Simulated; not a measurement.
# Electronic density of states of liquid pyrrole at 320 K

Liquid pyrrole at 320 K. The cell, 80 atoms, is a snapshot of molecular dynamics with a classical force field. Calculated with the PBE functional (a plane-wave cutoff of 420 eV and the Γ point alone). The curves show what each element contributes.

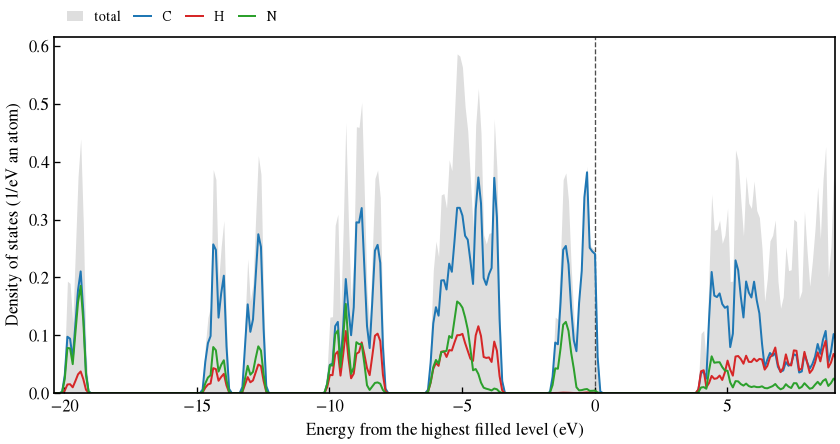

Filled and empty levels are 4.1 eV apart. Only the Γ point was run; other k-points may narrow this a little. The uppermost 1.5 eV of filled states are mostly C p (about 80 %), then N p (15 %). In the first eV above the gap, C p has the largest share (about 50 %). The coloured curves come from projections on atomic orbitals, which miss part of the empty states. Gaps from PBE are as a rule too small. Another cell of the same composition would give somewhat different levels, above all at the edges of the gap, where single levels can stand apart from the rest.

Cost of the run (SCF and DOS, PBE+D3(BJ), H5C4N, 80 atoms, k-mesh 1×1×1, cutoff 420 eV): 6.3 s of wall time on 4 threads of Arm Neoverse V2, shared host.
